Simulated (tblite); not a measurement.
C$_{3}$H$_{3}$F$_{2}$N: calculation of the molecule and its ions

System: C$_{3}$H$_{3}$F$_{2}$N, SMILES FC1(F)CC=N1.
Method: GFN2-xTB, R-SCC, GBe solvent (tblite 0.8.0).

The geometry: force field.

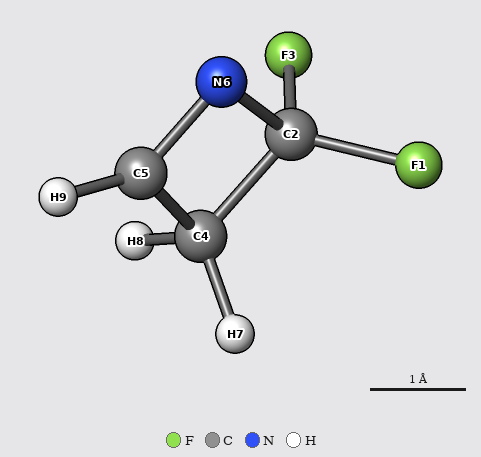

Figure 1. The input geometry (ball-and-stick view, seen at a tilt; atoms are numbered from 1 in the order of the input). Bond lengths as drawn: C–C 1.44 to 1.49 Å, C–F 1.34 to 1.41 Å, C–H 1.11 to 1.13 Å and C–N 1.28 to 1.48 Å.

Input file (calc.py):
```python
import json
import numpy as np
from tblite.interface import Calculator

symbols = ["F", "C", "F", "C", "C", "N", "H", "H", "H"]
numbers = np.array([9, 6, 9, 6, 6, 7, 1, 1, 1])
positions = np.array([
    [1.741700, -1.052500, 0.509900],
    [0.916900, -0.117900, -0.150100],
    [1.534800, 0.279900, -1.276300],
    [-0.476200, -0.437300, -0.291000],
    [-0.722800, 0.740800, 0.580900],
    [0.519600, 1.030000, 0.702900],
    [-0.843700, -1.385600, 0.170400],
    [-0.935700, -0.309800, -1.292700],
    [-1.646100, 1.206000, 1.028900],
]) / 0.52917721

def run(charge, uhf):
    calculator = Calculator("GFN2-xTB", numbers, positions, charge=charge, uhf=uhf)
    calculator.set("guess", 0)  # sad
    calculator.add("gbe-solvation", 78.4, "still")
    return calculator.singlepoint()

states = [[0, 0], [1, 1], [-1, 1]]  # charge, unpaired electrons
runs = [run(q, n) for q, n in states]
e = np.array([x.get('energy') for x in runs])
for (q, n), x in zip(states, e):
    print(f"charge {q:+d}, {n} unpaired: E = {x:.8f} Eh, relative {(x - e[0]) * 27.211386:.4f} eV")
ip, ea = (e[1] - e[0]) * 27.211386, (e[0] - e[2]) * 27.211386
print(f"vertical IP {ip:.4f} eV, vertical EA {ea:.4f} eV (differences of total energies, no empirical shift)")
print(f"chemical potential {-(ip + ea) / 2:.4f} eV, hardness {ip - ea:.4f} eV")
q0, qp, qm = (x.get("charges") for x in runs)
print("condensed Fukui functions   f-      f+")
for i, s in enumerate(symbols):
    print(f"{s:<2}{i + 1:<3} {qp[i] - q0[i]:24.4f} {q0[i] - qm[i]:7.4f}")
out = {k: np.asarray(runs[0].get(k)).tolist() for k in ("energy", "gradient", "charges", "dipole", "orbital-energies", "orbital-occupations")}
out.update(symbols=symbols, positions=(positions * 0.529177210903).tolist(), state_energies=e.tolist(), state_charges=[x.get("charges").tolist() for x in runs])
json.dump(out, open("results.json", "w"))
```

Run on 1 thread of Intel Xeon (Granite Rapids), 64 GiB of memory available, shared host.

Run as:
```bash
python calc.py
```

Log:
```
------------------------------------------------------------
  cycle        total energy    energy error   density error
------------------------------------------------------------
      1     -20.05267498038  -2.0200616E+01   2.2408070E-01
      2     -20.23789326843  -1.8521829E-01   1.0816688E-01
      3     -20.26200215393  -2.4108886E-02   6.5388739E-02
      4     -20.26574825199  -3.7460981E-03   2.2188118E-02
      5     -20.26855284777  -2.8045958E-03   5.9340609E-03
      6     -20.26856260634  -9.7585739E-06   2.0429483E-03
      7     -20.26857865654  -1.6050196E-05   4.0568084E-04
      8     -20.26857876130  -1.0475804E-07   1.5469997E-04
      9     -20.26857876859  -7.2883175E-09   6.0091184E-05
     10     -20.26857878564  -1.7050574E-08   2.1086927E-05
     11     -20.26857878721  -1.5729924E-09   3.8182252E-06
------------------------------------------------------------

 total:                                   0.002 sec
------------------------------------------------------------
  cycle        total energy    energy error   density error
------------------------------------------------------------
      1     -19.64423286959  -1.9792174E+01   2.0648374E-01
      2     -19.77650187211  -1.3226900E-01   9.6108248E-02
      3     -19.78557316644  -9.0712943E-03   6.0405051E-02
      4     -19.78913682205  -3.5636556E-03   2.0038367E-02
      5     -19.79185007336  -2.7132513E-03   7.5272890E-03
      6     -19.79200804851  -1.5797515E-04   2.4719727E-03
      7     -19.79201166193  -3.6134233E-06   6.5045860E-04
      8     -19.79201236760  -7.0566836E-07   3.3737010E-04
      9     -19.79201249886  -1.3125878E-07   9.2376068E-05
     10     -19.79201250664  -7.7862055E-09   4.0437498E-05
     11     -19.79201251380  -7.1599899E-09   1.1905998E-05
------------------------------------------------------------

 total:                                   0.002 sec
------------------------------------------------------------
  cycle        total energy    energy error   density error
------------------------------------------------------------
      1     -20.20331803313  -2.0351259E+01   2.0933083E-01
      2     -20.47917641872  -2.7585839E-01   9.1252651E-02
      3     -20.49011091561  -1.0934497E-02   4.9214112E-02
      4     -20.49064578922  -5.3487361E-04   1.0632562E-02
      5     -20.49096136155  -3.1557233E-04   4.2410367E-03
      6     -20.49096710639  -5.7448405E-06   1.0337449E-03
      7     -20.49096856585  -1.4594613E-06   3.0398297E-04
      8     -20.49096870621  -1.4035895E-07   9.8575645E-05
      9     -20.49096870933  -3.1189309E-09   4.4346378E-05
     10     -20.49096871878  -9.4454151E-09   9.6498764E-06
------------------------------------------------------------

 total:                                   0.002 sec
charge +0, 0 unpaired: E = -20.26857879 Eh, relative 0.0000 eV
charge +1, 1 unpaired: E = -19.79201251 Eh, relative 12.9680 eV
charge -1, 1 unpaired: E = -20.49096872 Eh, relative -6.0515 eV
vertical IP 12.9680 eV, vertical EA 6.0515 eV (differences of total energies, no empirical shift)
chemical potential -9.5098 eV, hardness 6.9165 eV
condensed Fukui functions   f-      f+
F 1                     0.1132  0.0709
C 2                     0.0335  0.0298
F 3                     0.1064  0.0616
C 4                     0.0561  0.0127
C 5                     0.0561  0.1858
N 6                     0.2924  0.2711
H 7                     0.1071  0.0880
H 8                     0.1012  0.0832
H 9                     0.1341  0.1969
```

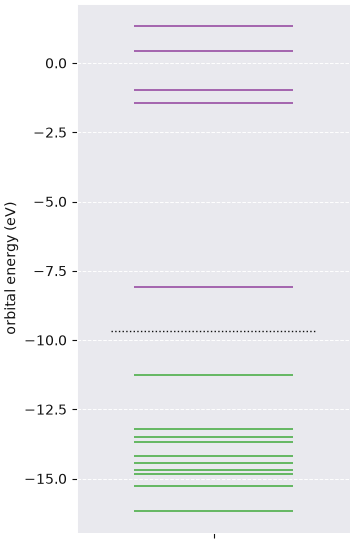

Figure 2. Orbital energies near the frontier; the dotted line parts filled from empty levels, and levels within 0.02 eV of each other stand side by side. Highest filled −11.26 eV, lowest empty −8.09 eV, 3.17 eV apart.

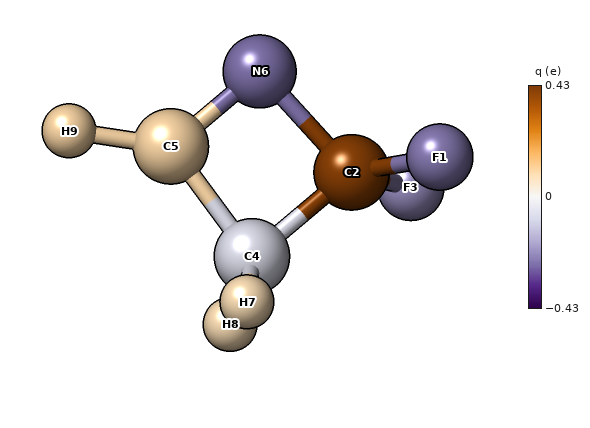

Figure 3. Mulliken charges, as the colour of each atom (ball-and-stick view, seen on its broad side; atoms are numbered from 1 in the order of the input). By element: F −0.24 to −0.21, C −0.06 to +0.41, N −0.25 and H +0.08 to +0.10 e.

Results in brief:

| quantity | value |
| --- | --- |
| outcome | converged |
| total energy | −20.268579 hartree |
| basis functions | 27 |
| largest force | 5.288 eV/Å |
| HOMO | −11.26 eV |
| LUMO | −8.09 eV |
| dipole moment | 4.93 D |
| peak memory | 0.11 GiB |

Remarks:

Settings chosen away from the usual ones: epsilon; guess; kernel; solvent_model.

The tblite run behind this (9 atoms in its input) took 0.1 s (wall time) on one thread of Intel Xeon 6975P-C (Granite Rapids). The machine was shared with other jobs, which can slow a run.
